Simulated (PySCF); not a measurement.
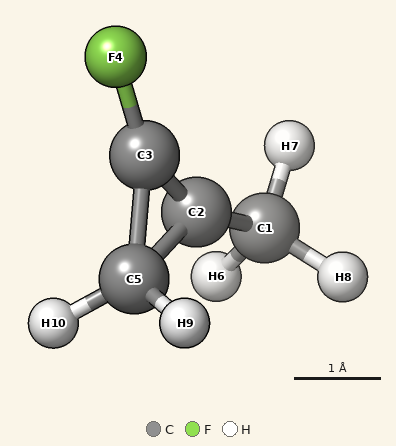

**Figure 1.** The structure (ball-and-stick view, seen at an oblique angle; atoms are numbered from 1 in the order of the input).

**Two runs on C4H5F**

System: C4H5F, SMILES CC1=C(F)C1.
Method of run 1: TDDFT LDA/def2-SVPD, vertical, gas phase, core orbitals frozen in the response (PySCF 2.14.0).

The geometry comes from this level: PBE0-D3(BJ)/def2-SVP. Text and figures count atoms from 1; the logs count them from 0 in places.

Input file, run 1:
```
{"job": {"kind": "uv", "xc": "LDA", "basis": "def2-SVPD", "ip": true}, "charge": 0, "multiplicity": 1}
C      1.419247    -0.394104     0.330183
C      0.109185     0.139887    -0.067416
C     -0.712278     0.987981    -0.588526
F     -0.907438     2.125456    -1.207356
C     -1.402859    -0.180124    -0.035464
H      1.602907    -1.371027    -0.145536
H      2.231855     0.289804     0.047052
H      1.461091    -0.553360     1.419915
H     -1.949946    -0.107744     0.921016
H     -1.803612    -0.963344    -0.702766
```

The first line tells a small driver script what to run in PySCF; the rest is the geometry in Å.

Launched with:
```bash
OMP_NUM_THREADS=1 python <driver script> task.json out
```

Hardware: 1 CPU thread, shared host.

Output (run 1):
```
coarse grid: 8536 points
cycle   1  E = -252.8222699329  dE =  5.879e-01  |g| = 5.043e-01  |ddm| = 5.170e+00
cycle   2  E = -252.7117595537  dE =  1.105e-01  |g| = 8.292e-01  |ddm| = 1.762e+00
cycle   3  E = -252.8670348292  dE = -1.553e-01  |g| = 2.682e-01  |ddm| = 1.364e+00
cycle   4  E = -252.8850892677  dE = -1.805e-02  |g| = 5.132e-02  |ddm| = 4.249e-01
cycle   5  E = -252.8855360982  dE = -4.468e-04  |g| = 1.920e-02  |ddm| = 7.374e-02
cycle   6  E = -252.8856083226  dE = -7.222e-05  |g| = 5.289e-03  |ddm| = 3.127e-02
cycle   7  E = -252.8856140897  dE = -5.767e-06  |g| = 1.437e-03  |ddm| = 7.848e-03
final grid: 83296 points
cycle   8  E = -252.9302349426  dE = -3.577e-05  |g| = 4.641e-03  |ddm| = 1.153e-01
cycle   9  E = -252.9302243077  dE =  1.063e-05  |g| = 8.494e-03  |ddm| = 1.429e-02
cycle  10  E = -252.9302394395  dE = -1.513e-05  |g| = 8.541e-04  |ddm| = 9.878e-03
cycle  11  E = -252.9302395809  dE = -1.414e-07  |g| = 2.398e-04  |ddm| = 1.199e-03
cycle  12  E = -252.9302395863  dE = -5.409e-09  |g| = 1.961e-04  |ddm| = 5.610e-04
cycle  13  E = -252.9302395958  dE = -9.531e-09  |g| = 2.571e-05  |ddm| = 2.474e-04
cycle  14  E = -252.9302395960  dE = -1.266e-10  |g| = 1.265e-05  |ddm| = 7.007e-05
converged SCF energy = -252.9302395960

Static polarisability (au): isotropic 50.168, principal 39.242 49.732 61.529

Singlet excitations
state   eV       nm        f      main configurations
  1   5.6165    220.7   0.00033   H->L+1 0.99
  2   6.4839    191.2   0.11150   H->L 0.90
  3   6.6572    186.2   0.00060   H->L+2 0.98
  4   6.8918    179.9   0.03803   H->L+3 0.98
  5   7.2990    169.9   0.00038   H->L+4 0.86, H-1->L 0.12
  6   7.3399    168.9   0.00730   H-1->L 0.86, H->L+4 0.10
  7   7.4962    165.4   0.07940   H-1->L+1 0.95
  8   7.6723    161.6   0.00060   H-2->L 0.98
  9   7.8833    157.3   0.00450   H-2->L+1 0.98
 10   8.0070    154.8   0.00091   H->L+5 0.95

Triplet excitations (Tamm-Dancoff, eV): 4.6786 5.4886 6.5566 6.7584
Vertical ionisation energy (delta-SCF) = 9.1938 eV
```

For run 2 the input was changed thus:
```diff
-"xc": "LDA"
+"xc": "wB97X-D"
```

Predict how the results change.

The total energies belong to different methods, so their difference says nothing on which is more stable or more accurate. The HOMO goes from −5.82 to −8.73 eV. The LUMO goes from −0.51 to 2.14 eV. The lowest excitation goes from 5.62 to 6.44 eV. The strongest computed line goes from 6.48 to 6.95 eV (the strongest in each run, whichever transition that is). The functional changes from LDA to wB97X-D. Exact exchange removes part of the self-interaction error of semilocal functionals, which pushes filled and empty levels apart. The SCF takes 13 iterations against 14.

Output (run 2):
```
coarse grid: 8536 points
cycle   1  E = -254.8467137094  dE =  8.826e-01  |g| = 3.846e-01  |ddm| = 4.556e+00
cycle   2  E = -254.8563846487  dE = -9.671e-03  |g| = 3.590e-01  |ddm| = 8.328e-01
cycle   3  E = -254.8774252285  dE = -2.104e-02  |g| = 4.831e-02  |ddm| = 4.058e-01
cycle   4  E = -254.8779098449  dE = -4.846e-04  |g| = 1.250e-02  |ddm| = 9.540e-02
cycle   5  E = -254.8779497379  dE = -3.989e-05  |g| = 4.689e-03  |ddm| = 3.603e-02
cycle   6  E = -254.8779560379  dE = -6.300e-06  |g| = 7.099e-04  |ddm| = 1.316e-02
final grid: 83296 points
cycle   7  E = -254.9151286878  dE = -9.167e-05  |g| = 5.666e-03  |ddm| = 1.634e-01
cycle   8  E = -254.9151291255  dE = -4.377e-07  |g| = 6.301e-03  |ddm| = 2.177e-02
cycle   9  E = -254.9151357731  dE = -6.648e-06  |g| = 5.626e-04  |ddm| = 5.809e-03
cycle  10  E = -254.9151358489  dE = -7.576e-08  |g| = 3.689e-04  |ddm| = 2.319e-03
cycle  11  E = -254.9151358837  dE = -3.475e-08  |g| = 6.628e-05  |ddm| = 9.397e-04
cycle  12  E = -254.9151358849  dE = -1.245e-09  |g| = 2.877e-05  |ddm| = 1.866e-04
cycle  13  E = -254.9151358852  dE = -3.179e-10  |g| = 6.187e-06  |ddm| = 1.070e-04
converged SCF energy = -254.9151358852

Static polarisability (au): isotropic 47.680, principal 37.758 47.436 57.845

Singlet excitations
state   eV       nm        f      main configurations
  1   6.4441    192.4   0.00059   H->L 0.90
  2   6.9475    178.5   0.13616   H->L+1 0.92
  3   7.7780    159.4   0.01150   H-1->L+1 0.55, H->L+2 0.24, H->L+3 0.10
  4   7.8182    158.6   0.01718   H->L+3 0.59, H-1->L+1 0.27
  5   7.9092    156.8   0.02902   H->L+2 0.48, H->L+3 0.25, H-1->L+1 0.14
  6   8.1847    151.5   0.00157   H-2->L+1 0.70, H->L+4 0.12
  7   8.3178    149.1   0.00058   H->L+4 0.47, H-2->L+1 0.25
  8   8.5260    145.4   0.09349   H-1->L 0.89
  9   8.9932    137.9   0.00095   H->L+7 0.77, H->L+5 0.09
 10   9.0644    136.8   0.01553   H-2->L 0.82

Triplet excitations (Tamm-Dancoff, eV): 4.6437 6.3108 7.3486 7.6416
Vertical ionisation energy (delta-SCF) = 9.1994 eV
```

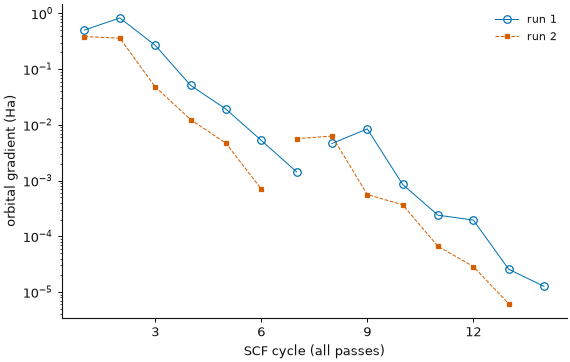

**Figure 2.** Convergence of the two runs: orbital gradient against the SCF cycle. A break in a curve parts two SCF passes (coarse and final grid). Run 1 takes 14 cycles in all, and run 2 takes 13.

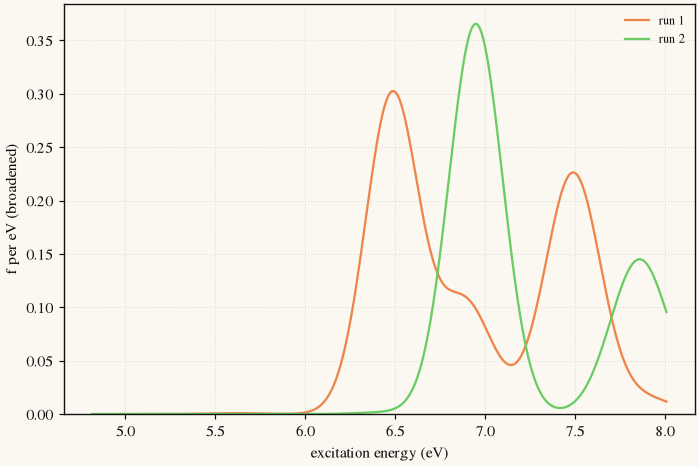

**Figure 3.** Absorption of the two runs from their computed states, each broadened by a Gaussian of 0.35 eV full width; the range ends where the shorter list of states ends.

The two runs side by side:

| quantity | run 1 | run 2 |
| --- | --- | --- |
| outcome | converged | converged |
| total energy (hartree) | −252.930240 | −254.915136 |
| HOMO (eV) | −5.82 | −8.73 |
| LUMO (eV) | −0.51 | 2.14 |
| dipole moment (D) | 1.76 | 1.79 |
| lowest excitation (eV) | 5.62 | 6.44 |
| SCF iterations | 14 | 13 |
| strongest computed line (eV) | 6.48 | 6.95 |
| basis functions | 143 | 143 |
| wall time (shared host) | 27 s | 37 s |

Hardware used for the timed runs behind this: one thread of Arm Neoverse N1. The machines were shared with other jobs.
